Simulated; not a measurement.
# The potential across Pb(511)

A slab of Pb(511) between vacuum on both sides (PBE-D3(BJ), 18 × 8 k-points in the plane). The curve is the electrostatic potential energy of an electron, averaged over planes parallel to the surface; zero is the Fermi level.

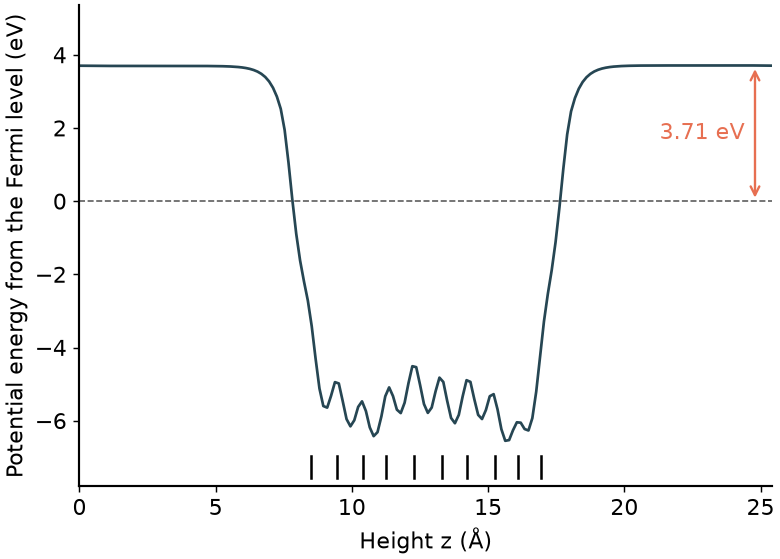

Away from the slab the potential is flat, and its height above the Fermi level is the work function: 3.71 eV on the upper face and 3.70 eV on the lower one. The ticks at the foot mark the ten atomic layers, 8.4 Å from the first to the last. Near the lower face the layers keep the bulk's spacing, near the upper one they are relaxed. Near the atoms the curve depends on how their cores are smoothed; only its flat parts count here.

Unless a measurement is named, the values are calculated.

The run (SCF and DOS, PBE-D3(BJ), Pb, 10 atoms, k-mesh 18×8×1, cutoff 420 eV) took 2.7 min on 4 threads of Intel Xeon Platinum 8488C (Sapphire Rapids), shared host.
